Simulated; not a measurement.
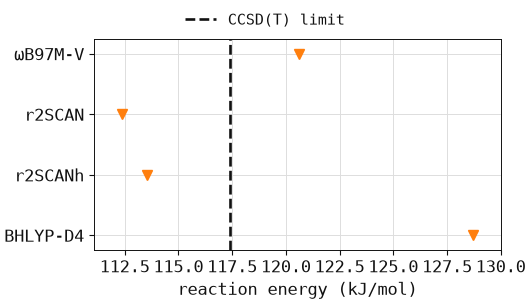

Electronic reaction energy of Si₂H₆SO ([SiH3]O[SiH2]S) + CH₆Si (C[SiH3]) → CH₈SSi₂ (C[SiH2][SiH2]S) + SiH₄O (O[SiH3]) (SMILES in brackets) at several levels (functionals in def2-TZVPP unless a basis is named), isolated molecules at PBE0-D4 triple-zeta geometries, minima by their frequencies, no zero-point or thermal terms. The line is frozen-core CCSD(T) at the basis limit (MP2 extrapolated from triple and quadruple zeta, plus CCSD(T) less MP2 in a smaller set). No dispersion term is added to r2SCAN and r2SCANh.

> What do zero-point energy and temperature add?

Zero-point change 2.4 kJ/mol; at 298.15 K and 1 bar the CCSD(T) limit plus thermal terms gives an enthalpy of reaction of 121.0 and a free energy of 118.6 kJ/mol (harmonic PBE0-D4 modes, ideal gas).

> Give the values.

| level | kJ/mol | less CCSD(T) limit |
| --- | --- | --- |
| ωB97M-V | 120.6 | 3.2 |
| r2SCAN | 112.4 | −5.0 |
| r2SCANh | 113.5 | −3.9 |
| BHLYP-D4 | 128.7 | 11.3 |
| CCSD(T) limit | 117.4 | 0.0 |

Note: one conformer of each flexible molecule.
